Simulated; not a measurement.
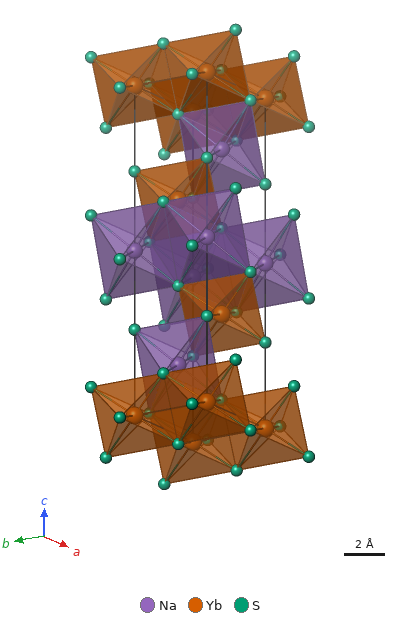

**Figure 1.** The input geometry (polyhedral view of the cell 3 times as large as that of the calculation, set on its symmetry axes, seen at an oblique angle; polyhedra are completed across the faces of the cell).

## Run report: NaYbS$_{2}$, single-point calculation (part 1 of 2)

The run: single-point calculation of NaYbS$_{2}$ (R-3m, 4 atoms in the cell). Method and program: DFT, PBEsol, plane waves, PAW, Ueff = 7 eV on Yb f, spin-polarised.

The structure was built on a prototype by a generator; it need not be a known phase.

### The input
```yaml
crystal:
  lattice:
    - [1.959820264653, 1.131502757361, 6.633921602565]
    - [-1.959820264653, 1.131502757361, 6.633921602565]
    - [-1.18664046835e-17, -2.263005514722, 6.633921602565]
  atoms:
    - { symbol: Na, position: [0.5, 0.5, 0.5] }
    - { symbol: Yb, position: [4.991423956708e-19, 4.991423956708e-19, 4.991423956708e-19], spin: 1.0 }
    - { symbol: S, position: [0.2600840202198, 0.2600840202198, 0.2600840202198] }
    - { symbol: S, position: [0.7399159797802, 0.7399159797802, 0.7399159797802] }
basis:
  ecutwfc: 420
  ecutrho_ratio: 4
kpoints:
  mp_grid: { grid: [8, 8, 8] }
hamiltonian:
  xc: pbesol
  hubbard: { sites: [{ species: Yb, l: f, u_eff: 7.0 }] }
scf:
  occupations: { method: gaussian, width: 0.05 }
output:
  forces: true
  stress: true
  write_density: true
  write_potential: true
  elf: true
  volumetric_format: npy
magnetization:
  spin_polarized: true
accuracy: high
```

Hardware: 4 threads of Intel Xeon @ 2.70GHz, 189 GiB of memory available, shared host.

Run as:
```bash
dft run input.yaml --threads 4 --pin off --max-ram 9216MiB --backend cpu --events-out ev --progress --plain --runs-dir out
```

### What the program printed
```
basis.fft_grid_basis auto: the FFT boxes are laid along the combinations [[1, -1, 0], [0, 1, 0], [0, -1, 1]] of the cell's own vectors, 3.920, 7.009 and 3.920 Å long. The dense box has 32×54×32 points. Along the cell's own vectors, as sized, it would have 54×54×54, 2.85 times as many. Of the 12 symmetry operations that the crystal satisfies within crystal.symmetry.tolerance (time reversal apart; of a slab, those that keep its plane) the dense box along the cell's own vectors carries 12, and the one as laid loses 8 of those. basis.fft_grid_basis: typed keeps the cell's own vectors: state it where this run's energies or levels are differenced outside the engine with another run's, or held beside a run that keeps those vectors. Those combinations have planes normal to reciprocal vector 3, as the cell's own vectors have. Each planar average written beside output.write_density, output.write_potential has a row for each plane of the box: 32. The volumetric files lie along those combinations, not along the cell's own vectors: a cube or XSF file states them, and fields.json those of NumPy files.
Na: projections on atomic orbitals take those of the free atom [He] 2s2 2p6 3s1, of charge +0.00 (hamiltonian.pseudopotentials.projection_atoms); the dataset's partial waves leave at most 1.8e-8 of an orbital's norm unspanned inside its sphere
Yb: projections on atomic orbitals take those of the free atom [Kr 4d10] 4f14 5s2 5p6 5d0 6s2, of charge +0.00 (hamiltonian.pseudopotentials.projection_atoms); the dataset's partial waves leave at most 1.5e-4 of an orbital's norm unspanned inside its sphere
S: projections on atomic orbitals take those of the free atom [Ne] 3s2 3p4, of charge +0.00 (hamiltonian.pseudopotentials.projection_atoms); the dataset's partial waves leave at most 1.6e-7 of an orbital's norm unspanned inside its sphere
Engine: dft, x86_64-unknown-linux-gnu
Pseudopotentials: kind: paw
Pseudopotential: Na, paw, valence charge 9, recommended cutoff 420 eV (normal), Na.paw
Pseudopotential: Yb, paw, valence charge 24, recommended cutoff 420 eV (normal), Yb.paw
Pseudopotential: S, paw, valence charge 6, recommended cutoff 420 eV (normal), S.paw
Functional definition: PBEsol
  exchange = pbesol_x
  correlation = pbesol_c
Crystal: 4 atoms, lattice volume = 88.266 Å³
Basis set: ecut = 420 eV, 1745 PW (Γ), FFT grids on a1−a2, a2, −a2+a3, exchange–correlation on 64×108×64 points (8 copies of the dense FFT grid, shifted against one another)
Bands: 31, of which v1, the nominal top of the filled ones, is band 23 counted from 1 (22 counted from 0)
Symmetry: 12 space group operations
Space group: R-3m (ITA 166), of the structure as read, at distance tolerance 4.5e-5 Å
Magnetic group: BNS 166.97 (UNI 1327), of the structure as read, at distance tolerance 4.5e-5 Å
k-points: 65 of 512
Non-local potential: Na, projectors of the file, l = 0: 3, l = 1: 2, l = 2: 1
Non-local potential: Yb, projectors of the file, l = 0: 3, l = 1: 2, l = 2: 2, l = 3: 3
Non-local potential: S, projectors of the file, l = 0: 2, l = 1: 2, l = 2: 2
PAW form: soft (Blöchl's): semilocal exchange-correlation on the pseudo side does not see the compensation charge
PAW frozen core: Na, regenerated for the run's functional, and the local potential with it (the file was generated under x = pbe(κ = 0.804, μ = 0.2195149727645171), c = pbe(β = 0.06672455060314922))
PAW frozen core: Yb, regenerated for the run's functional, and the local potential with it (the file was generated under x = pbe(κ = 0.804, μ = 0.2195149727645171), c = pbe(β = 0.06672455060314922))
PAW frozen core: S, regenerated for the run's functional, and the local potential with it (the file was generated under x = pbe(κ = 0.804, μ = 0.2195149727645171), c = pbe(β = 0.06672455060314922))
PAW one-centre angular grid: Na, 110 points (default); XC on 64 Gauss nodes
PAW one-centre angular grid: Yb, 590 points (default); XC on 64 Gauss nodes
PAW one-centre angular grid: S, 110 points (default); XC on 64 Gauss nodes
Initial density: superposition of atomic densities (chi_scale 0.1, normalization cell, long waves kept (reshape's long-wave potential 0.14 eV rms))
Initial wavefunctions: pseudopotential atomic-orbital guess
Functional: x = pbesol(κ = 0.804, μ = 0.12345679012345678), c = pbesol(β = 0.046)
SCF iter   1: F=—  HF=-16927.474759 eV  |F-HF|=—  |Δ(HF+E_count)|=         —  Δρ=3.35e-2 (↑3.35e-2 ↓3.29e-2)  dr2=4.82e0  dr2_m=2.56e-4  M=1.000 μB ∫|m|=1.000 μB  β_m=0.30  ethr=3.10e-3  ⟨swp⟩=6.2  Hψ=18026  notcnv=0  defer=2
preconditioner: auto → Kerker (q_TF=auto, 2.439 Å⁻¹)  [metal: Δε(μ)=0.011 eV  Ē_g=12.831 eV  σ=0.050 eV  W_gap=0.12  n_scr=28 (ndim 8)  ℏωp=23.4 eV  f_vac=0.000  D(μ)=0.38/eV (n_scr^D=0)]
spin=Collinear: Kerker preconditioning applied to the charge; magnetization (m = ρ↑ − ρ↓) channel mixes plain (no charge-response kernel on spin).
SCF iter   2: F=—  HF=-16927.481246 eV  |F-HF|=—  |Δ(HF+E_count)|=   6.49e-3  Δρ=1.97e-2 (↑1.97e-2 ↓1.96e-2)  dr2=2.33e0  dr2_m=1.55e-4  M=1.000 μB ∫|m|=1.001 μB  β_m=0.40  ethr=3.10e-3  ⟨swp⟩=2.3  Hψ=7950  notcnv=0
preconditioner: auto → Resta (q_TF=auto, 2.439 Å⁻¹)  ε∞=3.4  [insulator: Δε(μ)=2.722 eV  Ē_g=16.277 eV  σ=0.050 eV  W_gap=0.57  n_scr=28 (ndim 8)  ℏωp=25.3 eV  f_vac=0.000  D(μ)=0.21/eV (n_scr^D=0)  ε∞_Penn≈3.4]
spin=Collinear: Resta preconditioning applied to the charge; magnetization (m = ρ↑ − ρ↓) channel mixes plain (no charge-response kernel on spin).
SCF iter   3: F=—  HF=-16927.564678 eV  |F-HF|=—  |Δ(HF+E_count)|=   8.34e-2  Δρ=1.22e-2 (↑1.00e-2 ↓1.22e-2)  dr2=6.49e-1  dr2_m=1.65e-3  M=1.000 μB ∫|m|=1.011 μB  β_m=0.51  ethr=3.10e-3  ⟨swp⟩=2.5  Hψ=5985  notcnv=0
SCF iter   4: F=—  HF=-16927.586268 eV  |F-HF|=—  |Δ(HF+E_count)|=   2.16e-2  Δρ=3.28e-3 (↑3.28e-3 ↓3.19e-3)  dr2=3.08e-2  dr2_m=8.35e-5  M=1.000 μB ∫|m|=1.018 μB  β_m=0.68  ethr=1.44e-3  ⟨swp⟩=3.6  Hψ=9750  notcnv=0
SCF iter   5: F=—  HF=-16927.596873 eV  |F-HF|=—  |Δ(HF+E_count)|=   1.06e-2  Δρ=1.10e-3 (↑1.05e-3 ↓1.10e-3)  dr2=6.04e-3  dr2_m=2.23e-5  M=1.000 μB ∫|m|=1.003 μB  β_m=0.84  ethr=6.85e-5  ⟨swp⟩=2.3  Hψ=9162  notcnv=0
SCF iter   6: F=—  HF=-16927.601157 eV  |F-HF|=—  |Δ(HF+E_count)|=   4.28e-3  Δρ=1.34e-3 (↑4.79e-4 ↓1.34e-3)  dr2=4.62e-3  dr2_m=2.57e-4  M=1.000 μB ∫|m|=1.000 μB  β_m=0.75  ethr=1.34e-5  ⟨swp⟩=2.1  Hψ=7459  notcnv=0
SCF iter   7: F=—  HF=-16927.601055 eV  |F-HF|=—  |Δ(HF+E_count)|=   1.02e-4  Δρ=5.10e-4 (↑2.12e-4 ↓5.10e-4)  dr2=5.85e-4  dr2_m=4.71e-5  M=1.000 μB ∫|m|=1.000 μB  β_m=0.88  ethr=1.03e-5  ⟨swp⟩=2.5  Hψ=6694  notcnv=0
SCF iter   8: F=—  HF=-16927.601298 eV  |F-HF|=—  |Δ(HF+E_count)|=   2.43e-4  Δρ=1.02e-4 (↑9.13e-5 ↓1.02e-4)  dr2=1.74e-5  dr2_m=6.03e-7  M=1.000 μB ∫|m|=1.000 μB  β_m=0.78  ethr=1.30e-6  ⟨swp⟩=2.0  Hψ=6924  notcnv=0
SCF iter   9: F=—  HF=-16926.374856 eV  |F-HF|=—  |Δ(HF+E_count)|=         —  Δρ=1.00e-1 (↑5.69e-2 ↓1.00e-1)  dr2=2.14e0  dr2_m=4.97e0  M=-0.787 μB ∫|m|=0.788 μB  β_m=0.78  ethr=3.86e-8  ⟨swp⟩=2.3  Hψ=7787  notcnv=0
Mixer restart at iter 9: flushing history
SCF iter  10: F=—  HF=-16928.218809 eV  |F-HF|=—  |Δ(HF+E_count)|=    1.84e0  Δρ=3.33e-2 (↑3.33e-2 ↓8.69e-3)  dr2=5.76e-1  dr2_m=2.87e-1  M=-0.918 μB ∫|m|=0.919 μB  β_m=0.82  ethr=3.86e-8  ⟨swp⟩=10.7  Hψ=27956  notcnv=0
SCF iter  11: F=—  HF=-16931.827572 eV  |F-HF|=—  |Δ(HF+E_count)|=    3.61e0  Δρ=6.85e-2 (↑6.85e-2 ↓3.02e-2)  dr2=7.34e0  dr2_m=3.12e-1  M=-0.418 μB ∫|m|=0.431 μB  β_m=0.55  ethr=3.86e-8  ⟨swp⟩=7.7  Hψ=24872  notcnv=0  recentre
SCF iter  12: F=—  HF=-16927.156247 eV  |F-HF|=—  |Δ(HF+E_count)|=    4.67e0  Δρ=7.69e-3 (↑7.69e-3 ↓3.30e-3)  dr2=1.11e-1  dr2_m=4.95e-3  M=-0.710 μB ∫|m|=0.720 μB  β_m=0.78  ethr=3.86e-8  ⟨swp⟩=8.3  Hψ=25678  notcnv=0
SCF iter  13: F=—  HF=-16927.228939 eV  |F-HF|=—  |Δ(HF+E_count)|=   7.27e-2  Δρ=5.94e-3 (↑3.23e-3 ↓5.94e-3)  dr2=7.62e-3  dr2_m=1.60e-2  M=-0.575 μB ∫|m|=0.590 μB  β_m=0.72  ethr=3.86e-8  ⟨swp⟩=6.7  Hψ=21595  notcnv=0
SCF iter  14: F=—  HF=-16927.225232 eV  |F-HF|=—  |Δ(HF+E_count)|=   3.71e-3  Δρ=4.82e-3 (↑4.82e-3 ↓4.75e-3)  dr2=1.82e-3  dr2_m=1.82e-2  M=-0.465 μB ∫|m|=0.478 μB  β_m=0.86  ethr=3.86e-8  ⟨swp⟩=4.2  Hψ=12387  notcnv=0
SCF iter  15: F=—  HF=-16927.227012 eV  |F-HF|=—  |Δ(HF+E_count)|=   1.78e-3  Δρ=1.60e-3 (↑1.48e-3 ↓1.60e-3)  dr2=2.33e-4  dr2_m=1.90e-3  M=-0.382 μB ∫|m|=0.388 μB  β_m=0.88  ethr=3.86e-8  ⟨swp⟩=4.0  Hψ=11745  notcnv=0
SCF iter  16: F=—  HF=-16927.225314 eV  |F-HF|=—  |Δ(HF+E_count)|=   1.70e-3  Δρ=4.01e-3 (↑3.78e-3 ↓4.01e-3)  dr2=6.54e-5  dr2_m=1.23e-2  M=-0.200 μB ∫|m|=0.210 μB  β_m=0.94  ethr=3.86e-8  ⟨swp⟩=3.2  Hψ=8952  notcnv=0  recentre
SCF iter  17: F=—  HF=-16927.225555 eV  |F-HF|=—  |Δ(HF+E_count)|=   2.42e-4  Δρ=2.83e-3 (↑2.65e-3 ↓2.83e-3)  dr2=6.60e-5  dr2_m=6.07e-3  M=-0.161 μB ∫|m|=0.169 μB  β_m=0.97  ethr=3.86e-8  ⟨swp⟩=3.0  Hψ=8698  notcnv=0
SCF iter  18: F=—  HF=-16927.226023 eV  |F-HF|=—  |Δ(HF+E_count)|=   4.68e-4  Δρ=2.11e-3 (↑2.11e-3 ↓2.00e-3)  dr2=4.62e-5  dr2_m=3.40e-3  M=-0.100 μB ∫|m|=0.105 μB  β_m=0.65  ethr=3.86e-8  ⟨swp⟩=3.1  Hψ=8920  notcnv=0
SCF iter  19: F=—  HF=-16927.226353 eV  |F-HF|=—  |Δ(HF+E_count)|=   3.30e-4  Δρ=7.23e-4 (↑6.93e-4 ↓7.23e-4)  dr2=1.77e-6  dr2_m=4.05e-4  M=-0.050 μB ∫|m|=0.052 μB  β_m=0.99  ethr=3.86e-8  ⟨swp⟩=3.0  Hψ=8812  notcnv=0
SCF iter  20: F=—  HF=-16927.226228 eV  |F-HF|=—  |Δ(HF+E_count)|=   1.25e-4  Δρ=1.25e-4 (↑1.25e-4 ↓1.11e-4)  dr2=1.06e-6  dr2_m=1.10e-5  M=-0.002 μB ∫|m|=0.003 μB  β_m=1.00  ethr=3.93e-9  ⟨swp⟩=3.9  Hψ=10707  notcnv=0
Initial density: handed on by an earlier stage of this run
```

Cost: the run behind this (4 atoms in its input) took 46 s on 4 threads of Intel Xeon at 2.7 GHz. The machine was shared with other jobs. The program was a development build.
